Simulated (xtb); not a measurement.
**C2H6MgO2 (SMILES C[O][Mg][O]C): GFN2-xTB**

What is the adiabatic electron affinity of C2H6MgO2 at GFN2-xTB? 

Program for the calculation: xtb 6.7.1.

2 further runs of the same task are left out: 2 set aside as unsound or not needed.

### Step 1. Starting point

The species is C2H6MgO2 (11 atoms), meant as a singlet with charge 0. As SMILES, `C[O][Mg][O]C`. The shape comes from a force field and isn't a relaxed structure. The run starts from this shape.

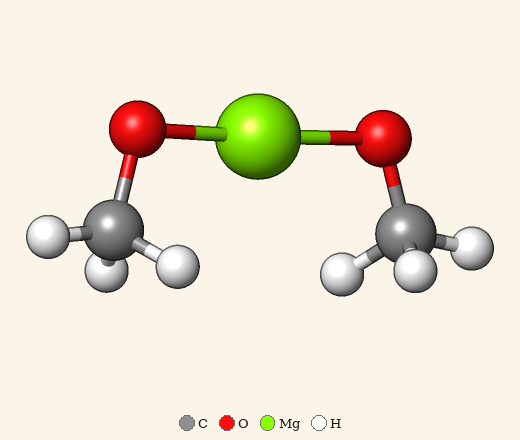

The structure, seen from a chosen angle (carbon grey, oxygen red, magnesium green, hydrogen white).

### Step 2. A structure relaxation at GFN2-xTB

Contents of struc.xyz:

```xyz
11

C     -0.43940    -0.85760     2.16530
O      0.40400    -1.69130     1.54100
Mg     0.69490    -0.89090    -0.27980
O      1.11710    -0.08020    -2.07570
C      0.25900     1.05300    -2.10110
H     -0.72520    -1.16340     3.17200
H     -0.00480     0.19860     2.22420
H     -1.38140    -0.74110     1.54760
H     -0.80290     0.80040    -1.89110
H      0.37280     1.57700    -3.03560
H      0.57140     1.73840    -1.24620
```

On the command line:

```sh
$ xtb struc.xyz --opt --json --uhf 0 > xtb.out
```

Output:

```text
* xtb version 6.7.1
[...]
          :  # basis functions                  32          :
[...]
          :  # electrons                        28          :
[...]
          :  Hamiltonian                  GFN2-xTB          :
[...]
          :  net charge                          0          :
          :  unpaired electrons                  0          :
[...]
   *** convergence criteria satisfied after 24 iterations ***
[...]
   *** GEOMETRY OPTIMIZATION CONVERGED AFTER 34 ITERATIONS ***
[...]
   *** convergence criteria satisfied after 3 iterations ***
[...]
         ::                     SUMMARY                     ::
         :::::::::::::::::::::::::::::::::::::::::::::::::::::
         :: total energy             -16.023353549470 Eh    ::
         :: gradient norm              0.000325121960 Eh/a0 ::
         :: HOMO-LUMO gap              1.943801403965 eV    ::
         ::.................................................::
         :: SCC energy               -16.150729854684 Eh    ::
         :: -> isotropic ES            0.128494491215 Eh    ::
         :: -> anisotropic ES          0.007392250889 Eh    ::
         :: -> anisotropic XC          0.000662634944 Eh    ::
         :: -> dispersion             -0.004643478431 Eh    ::
         :: repulsion energy           0.127376305214 Eh    ::
         :: add. restraining           0.000000000000 Eh    ::
         :: total charge               0.000000000000 e     ::
         :::::::::::::::::::::::::::::::::::::::::::::::::::::
[...]
        14        2.0000           -0.3948462             -10.7443 (HOMO)
        15                         -0.3234128              -8.8005 (LUMO)
[...]
     #   Z          covCN         q      C6AA      α(0)
     1   6 C        3.769     0.049    19.795     6.341
     2   8 O        1.552    -0.391    20.743     6.145
     3  12 Mg       1.692     0.412   108.317    24.421
     4   8 O        1.552    -0.391    20.744     6.145
     5   6 C        3.768     0.049    19.795     6.341
     6   1 H        0.923     0.060     2.196     2.317
     7   1 H        0.923     0.038     2.478     2.462
     8   1 H        0.923     0.038     2.475     2.460
     9   1 H        0.923     0.038     2.475     2.461
    10   1 H        0.923     0.060     2.196     2.318
    11   1 H        0.923     0.038     2.477     2.461
[...]
molecular dipole:
                 x           y           z       tot (Debye)
 q only:       -0.351       0.325       0.083
   full:        0.005       0.005       0.003       0.019
molecular quadrupole (traceless):
[...]
          | TOTAL ENERGY              -16.023353549470 Eh   |
          | GRADIENT NORM               0.000325121960 Eh/α |
          | HOMO-LUMO GAP               1.943801403965 eV   |
           -------------------------------------------------
[...]
```

Standard error:

```text
normal termination of xtb
```

It also wrote xtbopt.xyz:

```text
11
 energy: -16.023353549470 gnorm: 0.000325121960 xtb: 6.7.1
C           -0.48840355247289       -0.69333859364221        1.92506948131692
O            0.53034705925703       -1.34739718270333        1.25469393772153
Mg           1.30418085424428       -1.18511586887215       -0.29556149547079
O            1.02577780155581       -0.07828682329468       -1.60899587443703
C            0.17076531288067        0.98375312390348       -1.84522639826698
H           -0.62285646504551       -1.20273293525298        2.88846094244178
H           -0.24365312389842        0.35910954316527        2.12284317901551
H           -1.43956041304471       -0.73712767646727        1.37745718407132
H           -0.88470245820475        0.68239249879663       -1.80553523812622
H            0.38463774392696        1.35416848003661       -2.85649927537942
H            0.32896724080109        1.80747543433064       -1.13610644288688
```

Run time: 0.5 s. Hardware: 1 thread of Intel Xeon Platinum 8488C (Sapphire Rapids), shared host.

Step by step:

```csv
step,energy from the first frame kept (eV)
0,0.0000
2,-1.0572
4,-1.3811
6,-1.4274
8,-1.4295
10,-1.4303
12,-1.4311
14,-1.4316
16,-1.4321
18,-1.4328
20,-1.4332
22,-1.4337
24,-1.4343
26,-1.4348
28,-1.4351
30,-1.4355
32,-1.4358
33,-1.4359
```

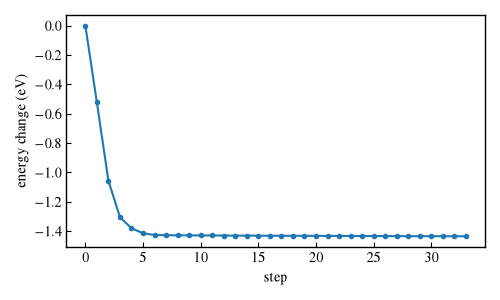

Energy along the run.

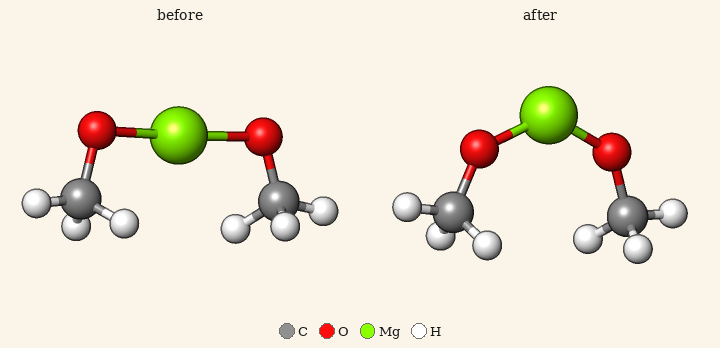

Before and after, at one scale.

After the run. Bond lengths: C1–O2 1.384 Å, O2–Mg3 1.740 Å, Mg3–O4 1.740 Å, O4–C5 1.384 Å, C1–H6 1.098 Å, C1–H7 1.098 Å, C1–H8 1.098 Å, C5–H9 1.098 Å, C5–H10 1.098 Å, C5–H11 1.098 Å. Some angles: C1–O2–Mg3 135.6°, O2–Mg3–O4 131.3°, Mg3–O4–C5 135.7°, O2–C1–H6 107.2°, O2–C1–H7 112.1°, O2–C1–H8 112.2°, O4–C5–H9 112.1°, O4–C5–H10 107.2°, O4–C5–H11 112.1°, H6–C1–H7 108.3°.

### Step 3. The doublet anion: an optimisation with harmonic vibrations at GFN2-xTB

Contents of geo.gen:

```
11 C
 C O Mg H
   1  1     -0.48840400     -0.69333900      1.92506900
   2  2      0.53034700     -1.34739700      1.25469400
   3  3      1.30418100     -1.18511600     -0.29556100
   4  2      1.02577800     -0.07828700     -1.60899600
   5  1      0.17076500      0.98375300     -1.84522600
   6  4     -0.62285600     -1.20273300      2.88846100
   7  4     -0.24365300      0.35911000      2.12284300
   8  4     -1.43956000     -0.73712800      1.37745700
   9  4     -0.88470200      0.68239200     -1.80553500
  10  4      0.38463800      1.35416800     -2.85649900
  11  4      0.32896700      1.80747500     -1.13610600
```

On the command line:

```sh
$ xtb geo.gen -c -1 -u 1 --ohess extreme --molden --gfn 2 --parallel 1 > geo.out 2> xtb.err
```

Output (excerpt; [...] marks lines left out):

```text
* xtb version 6.7.1
[...]
          :  # basis functions                  32          :
[...]
          :  # electrons                        29          :
[...]
          :  Hamiltonian                  GFN2-xTB          :
[...]
          :  net charge                         -1          :
          :  unpaired electrons                  1          :
[...]
   *** convergence criteria satisfied after 12 iterations ***
[...]
   *** GEOMETRY OPTIMIZATION CONVERGED AFTER 40 ITERATIONS ***
[...]
   *** convergence criteria satisfied after 3 iterations ***
[...]
         ::                     SUMMARY                     ::
         :::::::::::::::::::::::::::::::::::::::::::::::::::::
         :: total energy             -16.243920664004 Eh    ::
         :: gradient norm              0.000076018275 Eh/a0 ::
         :: HOMO-LUMO gap              8.150291407955 eV    ::
         ::.................................................::
         :: SCC energy               -16.366514379102 Eh    ::
         :: -> isotropic ES            0.243286238630 Eh    ::
         :: -> anisotropic ES          0.009306574328 Eh    ::
         :: -> anisotropic XC         -0.004033543475 Eh    ::
         :: -> dispersion             -0.004933349470 Eh    ::
         :: repulsion energy           0.122593715098 Eh    ::
         :: add. restraining           0.000000000000 Eh    ::
         :: total charge              -1.000000000000 e     ::
         :::::::::::::::::::::::::::::::::::::::::::::::::::::
[...]
        15        1.0000           -0.1073808              -2.9220 (HOMO)
        16                          0.1921368               5.2283 (LUMO)
[...]
molecular dipole:
                 x           y           z       tot (Debye)
 q only:       -0.023      -0.001      -0.010
   full:       -0.026      -0.004      -0.012       0.075
molecular quadrupole (traceless):
[...]
          | TOTAL ENERGY              -16.243920664004 Eh   |
          | TOTAL ENTHALPY            -16.157299886245 Eh   |
          | TOTAL FREE ENERGY         -16.198421958444 Eh   |
          | GRADIENT NORM               0.000076017999 Eh/α |
[...]
```

Standard error:

```text
normal termination of xtb
```

It took 1.2 s on 1 thread of Intel Xeon Platinum 8488C (Sapphire Rapids), shared host.

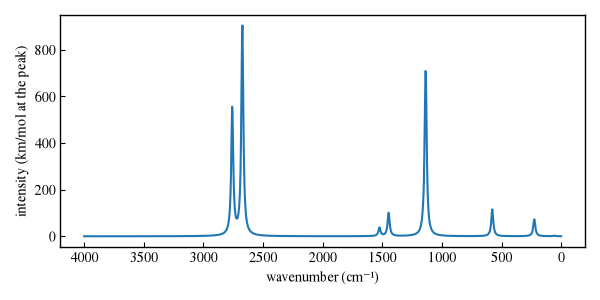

Harmonic infrared spectrum, unscaled, lines broadened by 10 cm⁻¹.

### Step 4. Outcome

Level: GFN2-xTB.

```
                                                              quantity                value
                              run 1, GFN2-xTB: total energy at the end         -16.02335 Eh
                                        run 1, GFN2-xTB: dipole moment               0.02 D
                                          run 1, GFN2-xTB: HOMO energy            -10.74 eV
                                          run 1, GFN2-xTB: LUMO energy             -8.80 eV
                                        run 1, GFN2-xTB: HOMO–LUMO gap              1.94 eV
                                    run 1, GFN2-xTB: dispersion energy        -12.19 kJ/mol
                       run 1, GFN2-xTB: mean polarisability (D4 model)           63.9 bohr³
                                doublet anion: total energy at the end         -16.24392 Eh
                            doublet anion: HOMO energy (partly filled)             -2.92 eV
                                            doublet anion: LUMO energy              5.23 eV
                                      doublet anion: dispersion energy        -12.95 kJ/mol
                         doublet anion: mean polarisability (D4 model)           72.8 bohr³
                             doublet anion: lowest harmonic wavenumber  7i cm⁻¹ (imaginary)
                            doublet anion: highest harmonic wavenumber            2762 cm⁻¹
adiabatic electron affinity (to the doublet anion, no zero-point term)             6.002 eV
```

No empirical shift is applied, and without it xTB methods put this difference several eV too high. The adiabatic electron affinity (to the doublet anion, no zero-point term) is 6.00 eV (579 kJ/mol). The optimisation (run 1, GFN2-xTB) took 34 steps and changed the energy by -1.436 eV. 1 mode is imaginary (lowest 7i cm⁻¹); so small a value may be numerical noise or a very soft motion. Mulliken charges (doublet anion) run from -0.54 on O2 to +0.15 on Mg3.
